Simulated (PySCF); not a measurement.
**C₂H₈OSSi, SMILES `CS[SiH](C)O`: what the electrons do**

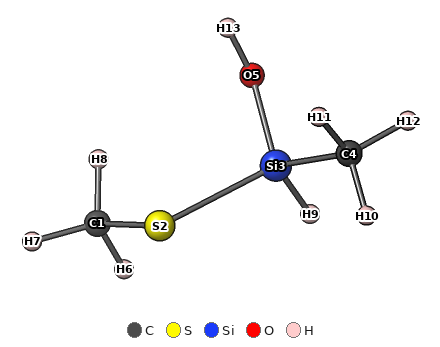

The molecule, with its atoms numbered as below. No frequency check shows the geometry to be a minimum.

Coordinates in Å:

```
C1      -2.2989    0.3742   -0.1633
S2      -1.0423   -0.8794    0.2359
Si3      0.7224    0.2051   -0.3738
C4       2.2013   -0.8805    0.0756
O5       0.7312    1.6696    0.3359
H6      -2.3902    0.4623   -1.2413
H7      -3.2359    0.0322    0.2628
H8      -2.0154    1.3281    0.2691
H9       0.6075    0.5900   -1.7707
H10      2.1834   -1.8148   -0.4743
H11      2.2159   -1.1279    1.1339
H12      3.1292   -0.3707   -0.1628
H13      0.8051    1.7815    1.2812
```

Part 1: Bonding charge

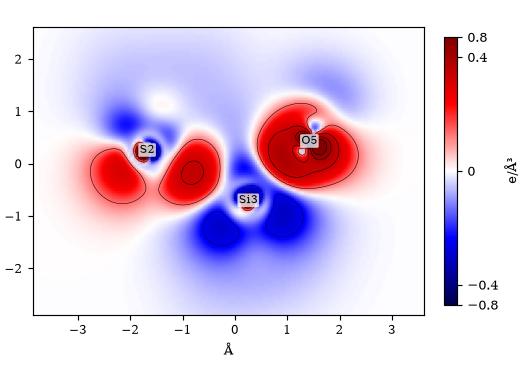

Deformation density (molecule less spherical, spin-averaged free atoms) in the plane of S2, Si3 and O5; colour scale in e/Å³, logarithmic beyond ±0.1; red: gain, blue: loss.

Level of theory: TPSSh/6-31+G* (PySCF), at a geometry from GFN2-xTB.

Question: Describe the bonding that the map shows.

Answer: S2–Si3: +0.10 e/Å³ at the bond critical point (bond length 2.16 Å). Si3–O5: +0.05 e/Å³ at the bond critical point (bond length 1.63 Å); up to 0.6 Å beside the axis the gain reaches +0.34 e/Å³. In all, 2.8 electrons gather in the regions of gain relative to the promolecule. A small or negative value marks a very polar bond, one between electron-rich atoms, whose free-atom densities already overlap strongly, a long bond to a heavier atom, or a closed-shell contact such as a hydrogen bond.

Part 2: Bond critical points

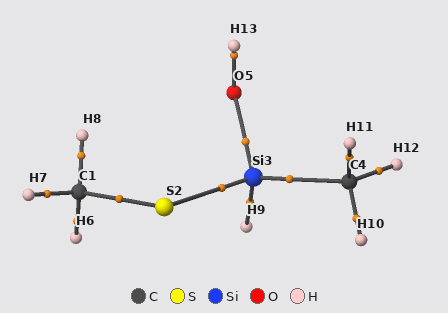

Molecular graph of the electron density (QTAIM): bond paths, bond critical points (orange), ring points (yellow, if any); weak paths are dashed.

Question: How many critical points of each kind are there, and does the count close?

Answer: 13 nuclei, 12 bond, 0 ring and 0 cage critical points: 13 − 12 + 0 − 0 = 1, as the Poincaré–Hopf relation requires.

Question: Give the properties at the bond critical points.

Answer:
| bond | length (Å) | ρ (a.u.) | ∇²ρ (a.u.) | ε | H (a.u.) |
| --- | --- | --- | --- | --- | --- |
| O5–H13 | 0.955 | 0.352 | −1.88 | 0.00 | −0.534 |
| C1–H8 | 1.085 | 0.279 | −0.97 | 0.01 | −0.280 |
| C1–H6 | 1.085 | 0.279 | −0.96 | 0.01 | −0.279 |
| C1–H7 | 1.085 | 0.279 | −0.96 | 0.01 | −0.279 |
| C4–H10 | 1.084 | 0.271 | −0.90 | 0.02 | −0.269 |
| C4–H12 | 1.085 | 0.271 | −0.89 | 0.02 | −0.267 |
| C4–H11 | 1.087 | 0.269 | −0.88 | 0.02 | −0.265 |
| C1–S2 | 1.819 | 0.175 | −0.27 | 0.04 | −0.117 |
| Si3–O5 | 1.627 | 0.130 | +1.08 | 0.08 | −0.018 |
| Si3–H9 | 1.454 | 0.126 | +0.19 | 0.05 | −0.085 |
| Si3–C4 | 1.889 | 0.117 | +0.27 | 0.03 | −0.067 |
| S2–Si3 | 2.159 | 0.097 | +0.09 | 0.11 | −0.061 |

Question: What kind of interaction is C1–H6?

Answer: Shared-shell (covalent): ρ = 0.279, ∇²ρ = −0.96, H = −0.279 a.u.

Part 3: Local ionisation energy

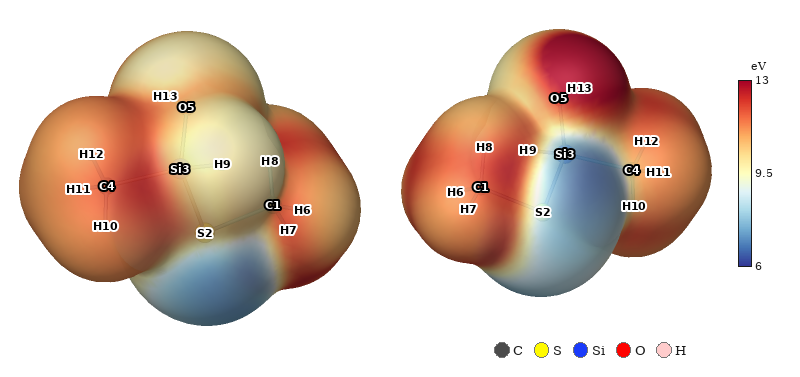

Average local ionisation energy on the surface of electron density 0.001 a.u. (back view left, front view right).

Question: Locate the minima of the map.

Answer: The lowest value is 6.9 eV, 2.3 Å from S2. Further minima include 6.9 eV, 2.3 Å from S2; 9.4 eV, 1.5 Å from H9; 9.4 eV, 1.9 Å from O5. For comparison, the highest occupied orbital lies at −6.1 eV.

Part 4: Removing or adding an electron

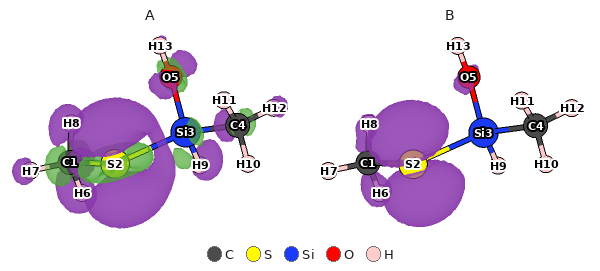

The Fukui function f⁻ from two separate SCF calculations and the density of the HOMO, at ±0.03 e/Å³ (purple positive, green negative).

Method: PBE0/def2-SVP; geometry: GFN2-xTB; program: PySCF.

Question: Which panel is which, and how good is the frozen-orbital picture?

Answer: A is f⁻ (it has negative regions), B the HOMO density. The HOMO lies on S2 (76 %), Si3 (7 %) and C1 (6 %); f⁻ (Hirshfeld-condensed) is largest on S2 (0.50); the vertical ionisation energy is 8.85 eV. Relaxation shifts 27 % of the electron between atoms. The orbital energy is −6.59 eV.

Part 5: Localised orbitals

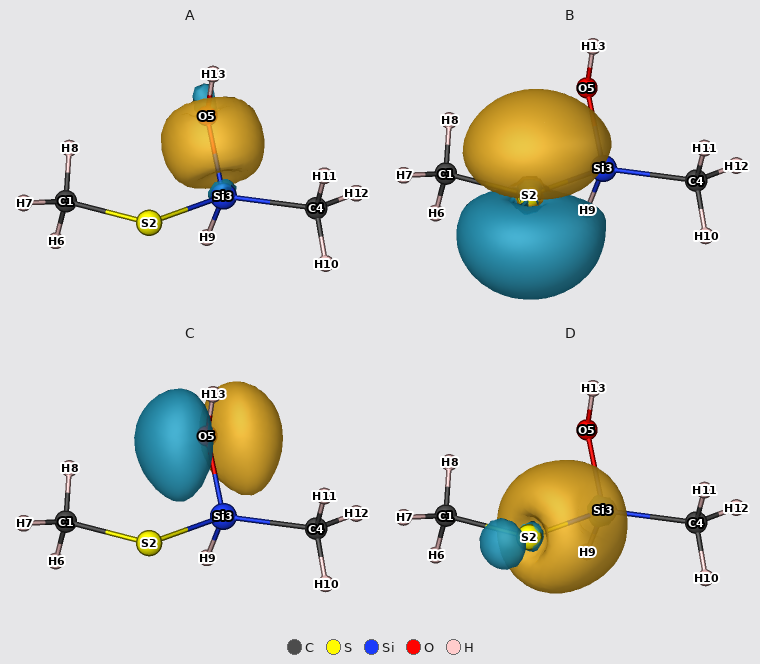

Pipek–Mezey orbitals, occupied; each surface holds about 85 % of the orbital's density. Energies are diagonal elements of the Fock matrix.

Computed with PySCF, ωB97X/def2-SVPD, geometry: GFN2-xTB.

Question: What does each orbital represent in a Lewis picture?

Answer: By panel:
- A: σ bond O5–Si3 (O5 77 %, Si3 22 %; −23.1 eV)
- B: lone pair on S2 (p-type) (S2 95 %, Si3 4 %; −9.6 eV)
- C: lone pair on O5 (p-type) (O5 95 %, Si3 4 %; −12.6 eV)
- D: σ bond S2–Si3 (S2 65 %, Si3 34 %; −16.1 eV)

Question: How do all the valence pairs divide up?

Answer: 16 pairs: 12 σ bonds and 4 lone pairs.

The PySCF runs shown took 56 s, 8 min and 54 s on 1 thread of Intel(R) Xeon(R) Processor @ 2.50GHz (Skylake/Cascade Lake), on a shared host.
